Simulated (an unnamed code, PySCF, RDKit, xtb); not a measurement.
**Which structure has the formula CHClGeLi?**

Given the formula CHClGeLi (odd number of electrons) and nothing else, which arrangement of the atoms is the most stable in the gas at 298.15 K, and what are its properties?

The funnel: GFN2-xTB relaxations, single points with a density functional, relaxations at PBE0-D3(BJ)/def2-SVP, harmonic vibrations, and a last energy at a higher level. All values are calculated.

6 further runs of the same task are left out: 2 that didn't finish, 4 set aside as unsound or not needed.

### Step 1. Candidates

A program enumerates the bonding patterns with one Lewis structure each (two rings at most, one unusual centre or charged pair), with their diastereomers. O–O, O–halogen and N–halogen bonds and N–N–N chains are not drawn. That gives 16 candidates.

c213 [Li][C](Cl)=[GeH]; c248 [Li]/[C]=[GeH]\[Cl]; c257 [Cl][Li-][C+]=[GeH]; c328 [Cl][Ge+]1[Li-][CH]1; c347 [Li]/[GeH]=[C]/Cl; c393 [LiH-]/[Ge+]=[C]/Cl; c412 [Li]/[C]=[GeH]/[Cl]; c419 [Li]/[GeH]=[C]\Cl; c663 [Li]/[Ge]=[CH]/Cl; c673 [CH]=[Ge+][Li-][Cl]; c702 [Li]/[CH]=[Ge]/[Cl]; c719 [Li]/[CH]=[Ge]\[Cl]; c812 [Li][Ge](=[CH])[Cl]; c814 [LiH-]/[Ge+]=[C]\Cl; c859 [Li]/[Ge]=[CH]\Cl; c946 Cl[C]1[Li-][GeH+]1.

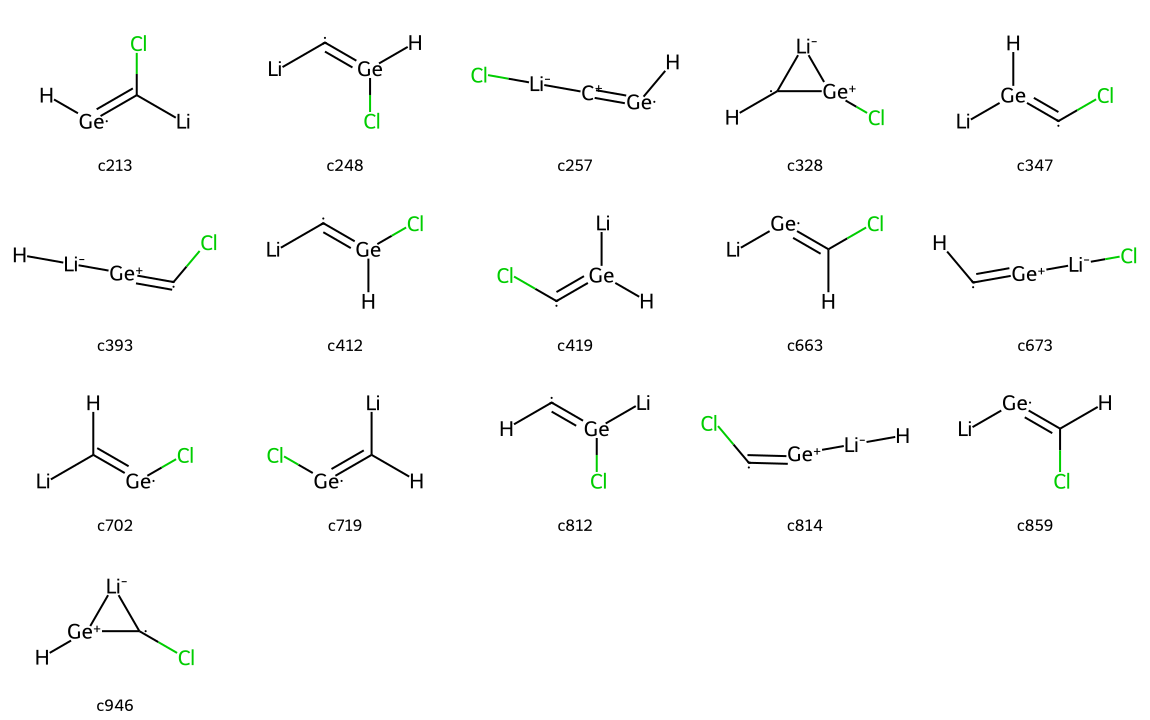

Structural formulas of the candidates.

Candidates are built by distance geometry, with a force field where one applies, in up to four conformers (letters a to d). 10 starts with atoms placed at random are added, to find patterns that the rules miss.

### Step 2. Search with GFN2-xTB

All 27 starts are relaxed the same way. One of them, c231 (atoms placed at random), in full:

start.xyz

```xyz
5
c231
C      1.069310    -0.240860    -0.777770
Cl    -0.737880     1.421830     1.091920
Ge     0.070580    -0.341060     1.432670
Li    -1.524220    -0.511860    -1.091570
H      0.509370     0.133760    -1.839800
```

Launch:

```console
xtb start.xyz --gfn 2 --opt --uhf 1
```

The log of the run, cut to the lines that bear on the results:

```text
* xtb version 6.7.1
[...]
          :  # basis functions                  29          :
[...]
          :  # electrons                        17          :
[...]
          :  Hamiltonian                  GFN2-xTB          :
[...]
          :  net charge                          0          :
          :  unpaired electrons                  1          :
[...]
   *** convergence criteria satisfied after 26 iterations ***
[...]
   *** GEOMETRY OPTIMIZATION CONVERGED AFTER 27 ITERATIONS ***
[...]
   *** convergence criteria satisfied after 3 iterations ***
[...]
         ::                     SUMMARY                     ::
         :::::::::::::::::::::::::::::::::::::::::::::::::::::
         :: total energy              -9.368393975940 Eh    ::
         :: gradient norm              0.000123253822 Eh/a0 ::
         :: HOMO-LUMO gap              2.899545637179 eV    ::
         ::.................................................::
         :: SCC energy                -9.403798348931 Eh    ::
         :: -> isotropic ES            0.023626655388 Eh    ::
         :: -> anisotropic ES          0.000602843612 Eh    ::
         :: -> anisotropic XC          0.002679388951 Eh    ::
         :: -> dispersion             -0.003242779681 Eh    ::
         :: repulsion energy           0.035404372991 Eh    ::
         :: add. restraining           0.000000000000 Eh    ::
         :: total charge              -0.000000000000 e     ::
         :::::::::::::::::::::::::::::::::::::::::::::::::::::
[...]
         9        1.0723           -0.3103747              -8.4457 (HOMO)
        10                         -0.2038184              -5.5462 (LUMO)
[...]
     #   Z          covCN         q      C6AA      α(0)
     1   6          2.583    -0.336    37.586    10.024
     2  17          1.475    -0.402   112.306    16.213
     3  32          2.195     0.222   243.605    32.213
     4   3          1.967     0.505    34.078    17.656
     5   1          0.924     0.011     2.871     2.650
[...]
     #   Z sym  total        # sym  WBO       # sym  WBO       # sym  WBO
 ---------------------------------------------------------------------------
     1   6      3.054 --     3      1.528     5      0.950     4      0.540
     2  17      1.058 --     3      0.779     4      0.237
     3  32      2.404 --     1      1.528     2      0.779
     4   3      0.856 --     1      0.540     2      0.237
     5   1      1.000 --     1      0.950
 ---------------------------------------------------------------------------
[...]
molecular dipole:
                 x           y           z       tot (Debye)
 q only:       -0.282      -0.185      -0.903
   full:       -0.090      -0.157      -0.631       1.668
molecular quadrupole (traceless):
[...]
          | TOTAL ENERGY               -9.368393975940 Eh   |
          | GRADIENT NORM               0.000123253822 Eh/α |
          | HOMO-LUMO GAP               2.899545637179 eV   |
           -------------------------------------------------
[...]
```

### Step 3. Distinct minima at GFN2-xTB

26 of the 27 relaxations converged; 16 ended on a minimum already found. 10 distinct structures remain:

```csv
label,start,SMILES after,spin,energy (kcal/mol),note
c812a,drawn and random,[Li]1[CH][Ge][Cl]1 ‡,doublet,0.0,bonds changed
c328a,drawn,[Li][CH][Ge][Cl],doublet,13.9,bonds changed
c257a,drawn,[Cl][Li]1[CH][Ge]1 ‡,doublet,14.0,bonds changed
c859a,drawn and random,[Li]1[Cl][CH][Ge]1 ‡,doublet,19.5,bonds changed
c393b,drawn,[Ge][C]1[LiH][Cl]1 ‡,doublet,22.6,bonds changed
c213a,drawn,[Cl]1[LiH]2[Ge][C]12 ‡,doublet,22.7,bonds changed
c663a,drawn,[Cl][CH]1[Li][Ge]1 ‡,doublet,31.0,bonds changed
c825,random and drawn,[LiH]1[C]2[Ge][Cl]12 ‡,doublet,31.1,
c816,random and drawn,[GeH][C]1[Li][Cl]1 ‡,doublet,42.6,
c946a,drawn and random,[GeH][C]1[Li][Cl]1 ‡,doublet,45.6,bonds changed
```

‡ marks the bonded skeleton alone, with all bonds drawn single: no Lewis structure was assigned that passes a check against the bond lengths.

GFN2-xTB has no spin polarisation, so it can't rank spin states and is rough for open shells.

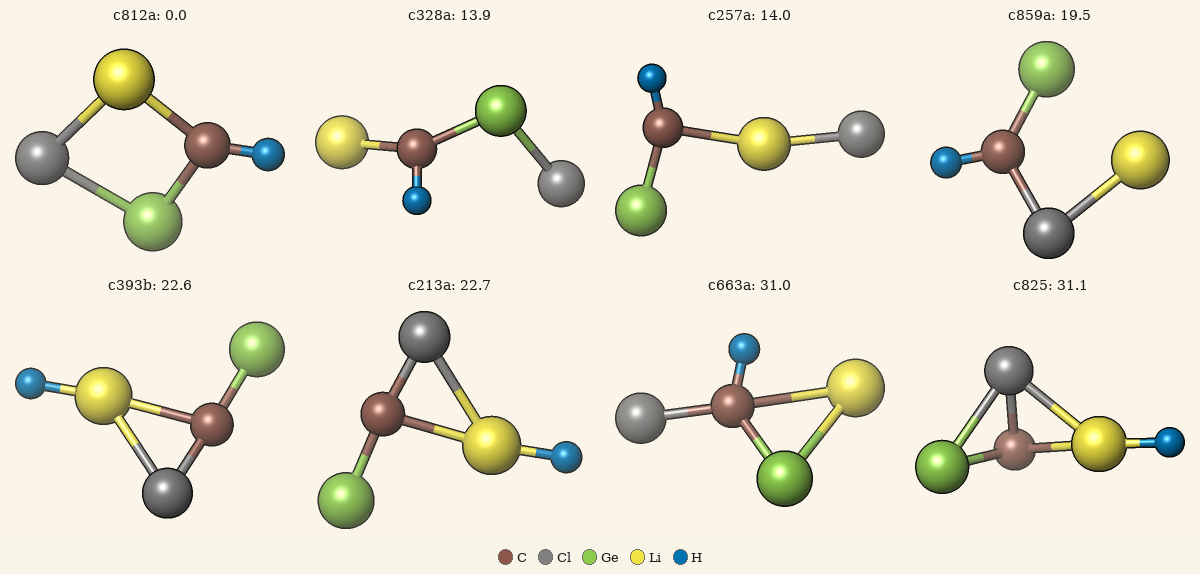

The 8 lowest minima that did not fall apart, with their GFN2-xTB energies in kcal/mol.

### Step 4. Screening with a density functional

A choice of the minima (the low ones first, few conformers of a pattern, up to a cap) and the lowest that fell apart get a single point at r2SCAN-D4/def2-SVP on the tight-binding geometry, and one at HF/STO-3G for comparison. The first, c812a:

input.yaml

```yaml
crystal:
  periodic: [false, false, false]
  atoms:
    - symbol: C
      position_ang: [-1.330195, 0.215700, 0.435342]
    - symbol: Cl
      position_ang: [-2.361716, -1.989131, -1.313389]
    - symbol: Ge
      position_ang: [-0.522646, -1.460946, 0.012356]
    - symbol: Li
      position_ang: [-3.000211, 0.052386, -0.605515]
    - symbol: H
      position_ang: [-0.730487, 0.843233, 1.106172]
basis:
  gaussian:
    orbitals: def2-SVP
magnetization:
  spin_polarized: true
  initial_magnetization: 1
hamiltonian:
  xc: r2scan
  dispersion: d4
scf:
  lower_state_search: "off"
```

Launch:

```console
dft run input.yaml --threads 1 --pin off --max-ram 2610MiB --events-out events.jsonl --progress --plain --runs-dir runs
```

The log of the run, cut to the lines that bear on the results:

```text
Warning: RAYON_NUM_THREADS=1 ignored (pool sized by the plan → 1); use --threads N
Functional definition: r2SCAN
  name "r2SCAN"
[...]
898 factors; their error is unknown
[...]
mean field -70284.66567894 eV, -2582.9138230435 hartree, gradient 2.3e-6 eV, S^2 0.770846; 0 other end points of the search recorded, 0 dependent functions left out
reference -70284.66571308 eV, -2582.9138242980 hartree; 30, 29 occupied and 48, 49 virtual orbitals, 898 factors
Total energy: -70284.69260814 eV, -2582.9148126733 hartree
Checks for a lower state left out: stability, starts, cluster_reference, orbital_swaps, neighbouring_geometries, increment
```

Wall time 13 s (1 thread of Arm Neoverse V1, shared host).

Relative energies in kcal/mol, each column from its lowest structure that stays in one piece:

```csv
label,SMILES,spin,GFN2-xTB,HF/STO-3G,r2SCAN-D4/def2-SVP
c812a,[Li]1[CH][Ge][Cl]1 ‡,doublet,0.0,0.0,0.0
c328a,[Li][CH][Ge][Cl],doublet,13.9,29.5,16.9
c257a,[Cl][Li]1[CH][Ge]1 ‡,doublet,14.0,0.2,16.9
c859a,[Li]1[Cl][CH][Ge]1 ‡,doublet,19.5,20.7,17.6
c393b,[Ge][C]1[LiH][Cl]1 ‡,doublet,22.6,85.0,83.2
c213a,[Cl]1[LiH]2[Ge][C]12 ‡,doublet,22.7,84.3,83.5
```

‡ marks the bonded skeleton alone, with all bonds drawn single: no Lewis structure was assigned that passes a check against the bond lengths.

### Step 5. Third filter: density-functional geometries

4 candidates are relaxed at PBE0-D3(BJ)/def2-SVP (chosen among the lowest in one piece). The first, c812a:

input.yaml

```yaml
crystal:
  periodic: [false, false, false]
  atoms:
    - {symbol: C, position_ang: [-1.330195, 0.215700, 0.435342]}
    - {symbol: Cl, position_ang: [-2.361716, -1.989131, -1.313389]}
    - {symbol: Ge, position_ang: [-0.522646, -1.460946, 0.012356]}
    - {symbol: Li, position_ang: [-3.000211, 0.052386, -0.605515]}
    - {symbol: H, position_ang: [-0.730487, 0.843233, 1.106172]}
basis:
  gaussian: {orbitals: def2-SVP}
magnetization: {spin_polarized: true, initial_magnetization: 1}
relax: {f_tol: 0.003}
hamiltonian: {xc: {name: PBE0}, dispersion: d3bj}
```

Launch:

```console
dft run input.yaml --threads 1 --pin off --max-ram 2610MiB --events-out events.jsonl --progress --plain --runs-dir runs
```

The log of the run, cut to the lines that bear on the results:

```text
Warning: RAYON_NUM_THREADS=1 ignored (pool sized by the plan → 1); use --threads N
[...]
Functional definition: PBE0
  name "PBE0"
[...]
870 factors; integrals over basis functions are off by at most 3.5e-4 eV
[...]
mean field -70273.25604763 eV, -2582.4945268265 hartree, gradient 1.4e-8 eV, S^2 0.752984; 4 other end points of the search recorded, 0 dependent functions left out
[...]
reference -70273.25609541 eV, -2582.4945285825 hartree; 30, 29 occupied and 48, 49 virtual orbitals, 870 factors
relax step   1: F+E_penalty+E_count = -70273.38332495 eV  Δ(F+E_penalty+E_count) = +0.000e0 eV  max|allowed force component| = 5.209e-1 eV/Å  Δτ_max = 0.0000 Å  (206 SCF iters, accepted)
[...]
relax step   4: F+E_penalty+E_count = -70273.51972583 eV  Δ(F+E_penalty+E_count) = -4.963e-2 eV  max|allowed force component| = 1.176e0 eV/Å  Δτ_max = 0.0948 Å  (67 SCF iters, accepted)
[...]
870 factors; integrals over basis functions are off by at most 3.2e-4 eV
[...]
mean field -70273.51813441 eV, -2582.5041583381 hartree, gradient 3.2e-5 eV, S^2 0.771791; 5 other end points of the search recorded, 0 dependent functions left out
[...]
reference -70273.51818722 eV, -2582.5041602789 hartree; 30, 29 occupied and 48, 49 virtual orbitals, 870 factors
Total energy: -70273.64268265 eV, -2582.5087354016 hartree
Atom 0 at    -1.255319     0.170893     0.553130 Å, force    -0.000070    -0.000894    -0.000210 eV/Å
Atom 1 at    -2.558249    -2.126143    -1.203046 Å, force     0.000530    -0.000475    -0.000390 eV/Å
Atom 2 at    -0.507429    -1.312717    -0.208862 Å, force    -0.000021    -0.000625     0.000138 eV/Å
Atom 3 at    -2.797015     0.030885    -0.762502 Å, force    -0.000212     0.001184     0.000811 eV/Å
Atom 4 at    -0.827243     0.898325     1.256245 Å, force    -0.000227     0.000811    -0.000350 eV/Å
Dipole moment:    -0.400988     0.575286    -0.073419 e Å
```

Wall time 2.1 min (1 thread of Arm Neoverse V1, shared host).

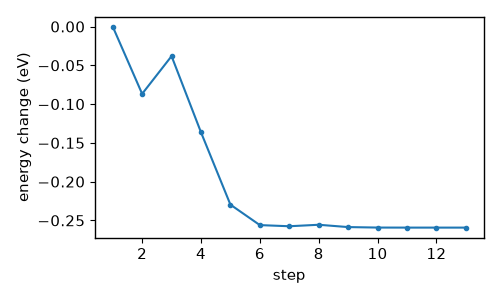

Energy along the run, all evaluated steps.

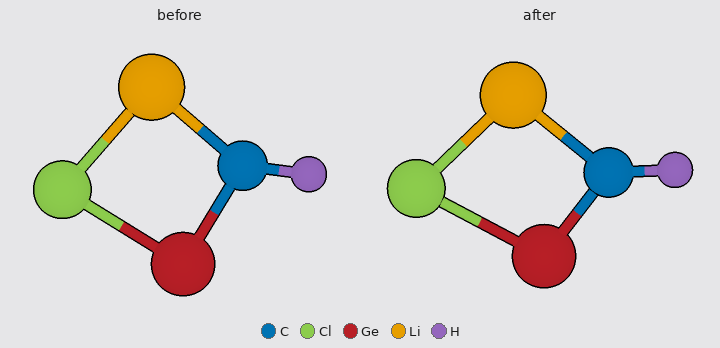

Before and after, at one scale.

After the run. Bond lengths: C1–Ge3 1.828 Å, Cl2–Ge3 2.420 Å, C1–Li4 2.032 Å, Cl2–Li4 2.214 Å, C1–H5 1.099 Å. Angles: C1–Ge3–Cl2 95.6°, Ge3–C1–Li4 89.1°, Ge3–Cl2–Li4 71.5°, C1–Li4–Cl2 96.6°, Ge3–C1–H5 130.2°, Li4–C1–H5 139.1°.

### Step 6. The relaxed candidates

```csv
label,spin,r2SCAN-D4/def2-SVP (kcal/mol),"PBE0-D3(BJ)/def2-SVP, relaxed (kcal/mol)",time,note
c812a,doublet,0.0,0.0,2.1 min,
c257a,doublet,16.9,0.0,2.9 min,same minimum as c812a
c859a,doublet,17.6,17.2,88 s,rearranged to [Cl]1[Li]2[Ge][CH]12 ‡
c328a,doublet,16.9,21.5,1.8 min,
```

‡ marks the bonded skeleton alone, with all bonds drawn single: no Lewis structure was assigned that passes a check against the bond lengths.

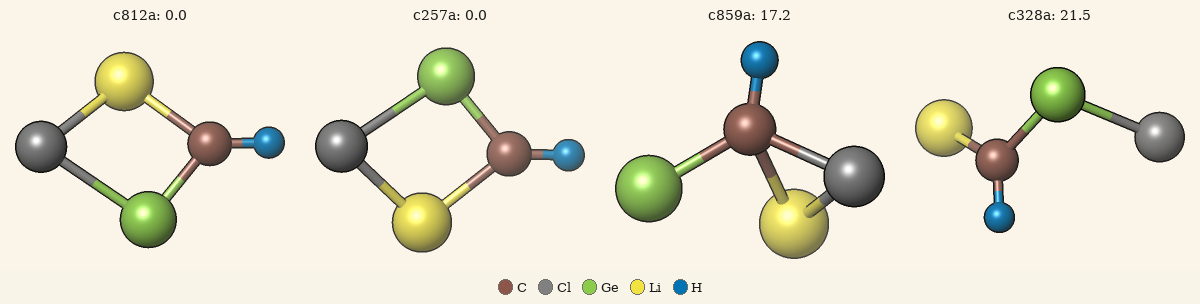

The relaxed structures, with energies at PBE0-D3(BJ)/def2-SVP in kcal/mol.

### Step 7. Vibrations and thermal terms

The lowest few in one piece go on as finalists. Harmonic vibrations at PBE0-D3(BJ)/def2-SVP test each finalist and give the zero-point energy and the thermal terms. The first, c812a:

input.yaml

```yaml
crystal:
  periodic: [false, false, false]
  atoms:
    - symbol: C
      position_ang: [-1.255319, 0.170893, 0.553130]
    - symbol: Cl
      position_ang: [-2.558249, -2.126143, -1.203046]
    - symbol: Ge
      position_ang: [-0.507429, -1.312717, -0.208862]
    - symbol: Li
      position_ang: [-2.797015, 0.030885, -0.762502]
    - symbol: H
      position_ang: [-0.827243, 0.898325, 1.256245]
basis:
  gaussian: {orbitals: def2-SVP}
total_charge: 0
magnetization: {spin_polarized: true, initial_magnetization: 1}
hamiltonian: {xc: {name: PBE0}, dispersion: d3bj}
scf: {lower_state_search: "off"}
phonons: {}
```

Launch:

```console
dft run input.yaml --threads 1 --pin off --max-ram 2610MiB --events-out events.jsonl --progress --plain --runs-dir runs
```

The log of the run, cut to the lines that bear on the results:

```text
Warning: RAYON_NUM_THREADS=1 ignored (pool sized by the plan → 1); use --threads N
[... 2 set-up lines as earlier in the session ...]
[...]
870 factors; integrals over basis functions are off by at most 3.2e-4 eV
[...]
mean field -70273.51813566 eV, -2582.5041583839 hartree, gradient 7.3e-6 eV, S^2 0.771791; 0 other end points of the search recorded, 0 dependent functions left out
[...]
reference -70273.51818846 eV, -2582.5041603245 hartree; 30, 29 occupied and 48, 49 virtual orbitals, 870 factors
[...]
870 factors; integrals over basis functions are off by at most 3.2e-4 eV
mean field -70273.51810118 eV, -2582.5041571170 hartree, gradient 2.7e-6 eV, S^2 0.771756; 0 other end points of the search recorded, 0 dependent functions left out
[...]
reference -70273.51815401 eV, -2582.5041590585 hartree; 30, 29 occupied and 48, 49 virtual orbitals, 870 factors
[...]
870 factors; integrals over basis functions are off by at most 3.2e-4 eV
[...]
reference -70273.51813583 eV, -2582.5041583902 hartree; 30, 29 occupied and 48, 49 virtual orbitals, 870 factors
Total energy: -70273.64268389 eV, -2582.5087354473 hartree
Atom 0 at    -1.255319     0.170893     0.553130 Å, force    -0.000191    -0.000939    -0.000327 eV/Å
Atom 1 at    -2.558249    -2.126143    -1.203046 Å, force     0.000393    -0.000594    -0.000438 eV/Å
Atom 2 at    -0.507429    -1.312717    -0.208862 Å, force     0.000034    -0.000467     0.000186 eV/Å
Atom 3 at    -2.797015     0.030885    -0.762502 Å, force    -0.000007     0.001217     0.000927 eV/Å
Atom 4 at    -0.827243     0.898325     1.256245 Å, force    -0.000228     0.000783    -0.000347 eV/Å
Dipole moment:    -0.400988     0.575286    -0.073418 e Å
Vibrations: 134.71 224.02 259.73 444.84 515.83 565.50 590.68 750.93 3197.80 cm⁻¹, zero-point energy 0.414358 eV
Checks for a lower state left out: stability, starts, cluster_reference, orbital_swaps, neighbouring_geometries, increment
```

Wall time 1.8 min (1 thread of Arm Neoverse V1, shared host).

### Step 8. Thermal terms of the finalists

At 298.15 K and 1 atm, ideal gas, rigid rotor and harmonic oscillator:

```csv
label,SMILES,spin,point group,lowest mode (cm⁻¹),zero-point (kcal/mol),G − E (kcal/mol)
c812a,[Li]1[CH][Ge][Cl]1 ‡,doublet,C1,135,9.6,-9.9
c859a,[Cl]1[Li]2[Ge][CH]12 ‡,doublet,C1,154,10.5,-8.8
c328a,[Li][CH][Ge][Cl],doublet,C1,22,8.7,-12.3
```

Chiral structures get −RT ln 2 for their mirror image.

‡ marks the bonded skeleton alone, with all bonds drawn single: no Lewis structure was assigned that passes a check against the bond lengths.

### Step 9. Energies at the top level

Each finalist gets a single point at CCSD(T)/def2-SVP + MP2/def2-TZVPP - MP2/def2-SVP.

c812a, CCSD(T)/def2-SVP:

Edit input.yaml of step 7 so:

```diff
@@ -15,6 +15,4 @@
   gaussian: {orbitals: def2-SVP}
-total_charge: 0
 magnetization: {spin_polarized: true, initial_magnetization: 1}
-hamiltonian: {xc: {name: PBE0}, dispersion: d3bj}
-scf: {lower_state_search: "off"}
-phonons: {}
+scf: {omitted_lower_state_checks: [cluster_reference]}
+correlation: {method: ccsd_t, frozen_orbitals: {Ge: 9, H: 0, Li: 0, Cl: 5, C: 1}}
```

Launch:

```console
dft run input.yaml --threads 1 --pin off --max-ram 2610MiB --events-out events.jsonl --progress --plain --runs-dir runs
```

The log of the run, cut to the lines that bear on the results:

```text
Warning: RAYON_NUM_THREADS=1 ignored (pool sized by the plan → 1); use --threads N
Functional definition: HF
  name "HF"
[...]
802 factors; integrals over basis functions are off by at most 6.5e-4 eV
[...]
mean field -70214.22228486 eV, -2580.3250760593 hartree, gradient 2.9e-6 eV, S^2 1.051469; 6 other end points of the search recorded, 0 dependent functions left out
15 core orbitals not correlated: weight in the atoms' cores, before any rotation towards them, 1.000 or more for the frozen orbitals, at most 0.000 for the correlated occupied ones
reference -70214.22228486 eV, -2580.3250760593 hartree; 15, 14 occupied and 48, 49 virtual orbitals, 802 factors
second order -12.36926824 eV of doubles, -0.00000000 eV of singles
cycle   1  -12.60208819 eV  change   -2.3e-1 eV  update   1.1e-1
[...]
cycle  19  -13.27490542 eV  change    2.0e-5 eV  update   7.1e-6
perturbative correction -0.46873895 eV, -0.0172258388 hartree
Total energy: -70227.96592923 eV, -2580.8301456743 hartree
Checks for a lower state left out: cluster_reference
```

Run time: 26 s. Hardware: 1 thread of Arm Neoverse V1, shared host.

### Step 10. c812a at MP2/def2-TZVPP

Edit input.yaml of step 9 so:

```diff
@@ -14,5 +14,9 @@
 basis:
-  gaussian: {orbitals: def2-SVP}
-magnetization: {spin_polarized: true, initial_magnetization: 1}
-scf: {omitted_lower_state_checks: [cluster_reference]}
-correlation: {method: ccsd_t, frozen_orbitals: {Ge: 9, H: 0, Li: 0, Cl: 5, C: 1}}
+  gaussian:
+    orbitals: def2-TZVPP
+magnetization:
+  spin_polarized: true
+  initial_magnetization: 1
+correlation:
+  method: mp2
+  frozen_orbitals: {Ge: 9, H: 0, Li: 0, Cl: 5, C: 1}
```

Launch:

```console
dft run input.yaml --threads 1 --pin off --max-ram 2610MiB --events-out events.jsonl --progress --plain --runs-dir runs
```

The log of the run, cut to the lines that bear on the results:

```text
Warning: RAYON_NUM_THREADS=1 ignored (pool sized by the plan → 1); use --threads N
[... 2 set-up lines as earlier in the session ...]
[...]
992 factors; integrals over basis functions are off by at most 7.8e-4 eV
[...]
mean field -70227.02782395 eV, -2580.7956709409 hartree, gradient 4.7e-6 eV, S^2 1.047217; 8 other end points of the search recorded, 0 dependent functions left out
15 core orbitals not correlated: weight in the atoms' cores, before any rotation towards them, 1.000 or more for the frozen orbitals, at most 0.000 for the correlated occupied ones
reference -70227.02782395 eV, -2580.7956709409 hartree; 15, 14 occupied and 124, 125 virtual orbitals, 992 factors
second order -16.13189376 eV of doubles, -0.00000000 eV of singles
Total energy: -70243.15971771 eV, -2581.3885071020 hartree
```

Run time: 31 s. Hardware: 1 thread of Arm Neoverse V1, shared host.

[end of part 1 of 2]
